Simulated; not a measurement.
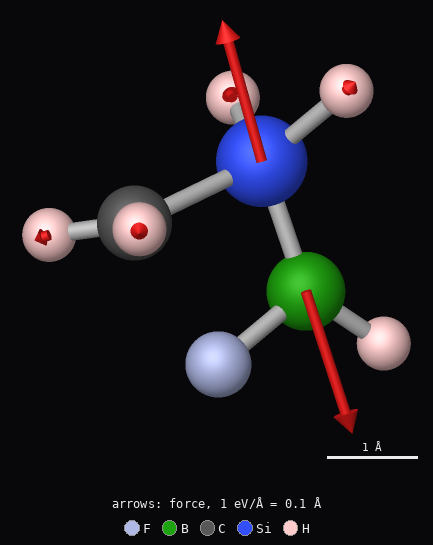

Starting geometry of CH₅BFSi (charge +1) with the computed forces as red arrows. The picture is a ball-and-stick view, seen at a tilt.



Level of theory: RKS PBE-D4/def2-SVP. Settings: force threshold 0.03 eV/Å; at most 250 steps.

Question: What follows when this structure is relaxed?

Answer: It isn't relaxed: the largest force vector, on the B atom, is 16.93 eV/Å. The final displacements follow the starting forces only in part (cosine between the two patterns 0.47). The energy falls by 84.4 kcal/mol in 9 geometry steps. The largest force component goes from 13 to 0.0077 eV/Å. The atom that moves furthest after the best rigid fit is an H atom (0.50 Å). Largest moves by element: H 0.50 Å, Si 0.29 Å, B 0.24 Å, C 0.13 Å, F 0.11 Å. Among the contacts that change: B–Si 1.550 → 2.030 Å, C–F 1.909 → 1.697 Å, C–Si 1.846 → 1.955 Å, H–Si 1.420 → 1.494 Å. Among the angles between lasting bonds that change: B–Si–C 89.2° → 75.4°, Si–B–H 140.6° → 152.2°, H–Si–H 107.4° → 116.9°. The run took 18 s on 2 threads of Intel Xeon Platinum 8175M @ 2.50GHz, with other jobs on the host.
